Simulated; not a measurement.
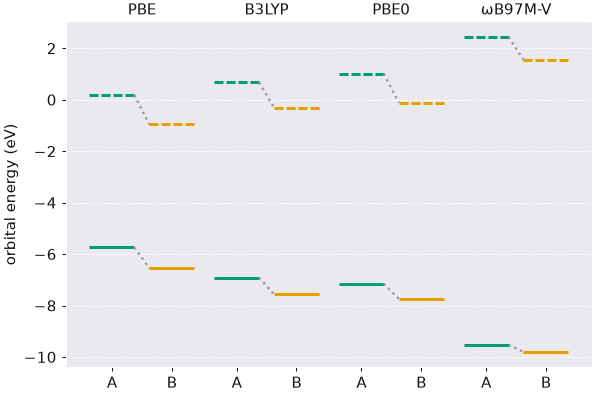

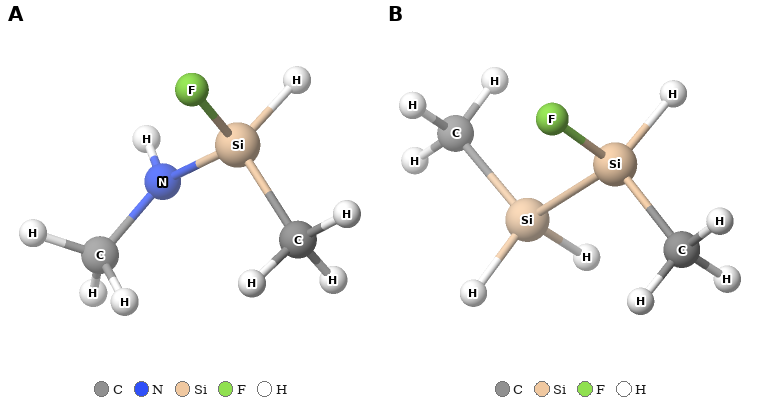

One change: A, C₂H₈FNSi (SMILES CN[Si@H](C)F), becomes B, C₂H₉FSi₂ (SMILES C[SiH2][Si@H](C)F). CH₄N (bound through N) on Si is replaced by CH₅Si (bound through Si). HOMO (solid) and LUMO (dashed) computed in def2-TZVPP at PBE0-D4/def2-TZVP geometries, both minima by their frequencies, gas phase. Empty levels above zero depend strongly on the basis.

Question: What does the change do to HOMO and LUMO?

Answer: PBE: the HOMO falls by 0.82 eV, the LUMO falls by 1.14 eV, and the separation goes from 5.92 to 5.60 eV. B3LYP: the HOMO falls by 0.65 eV, the LUMO falls by 0.98 eV, and the separation goes from 7.59 to 7.26 eV. PBE0: the HOMO falls by 0.60 eV, the LUMO falls by 1.12 eV, and the separation goes from 8.16 to 7.63 eV. ωB97M-V: the HOMO falls by 0.27 eV, the LUMO falls by 0.88 eV, and the separation goes from 11.97 to 11.36 eV.

Question: Do the functionals agree on the effect?

Answer: They agree on the direction for both levels; the HOMO shift lies between −0.82 and −0.27 eV and the LUMO shift between −1.14 and −0.88 eV, while the separations themselves differ by up to 6.0 eV between functionals.

Caveats: one conformer of each flexible molecule.
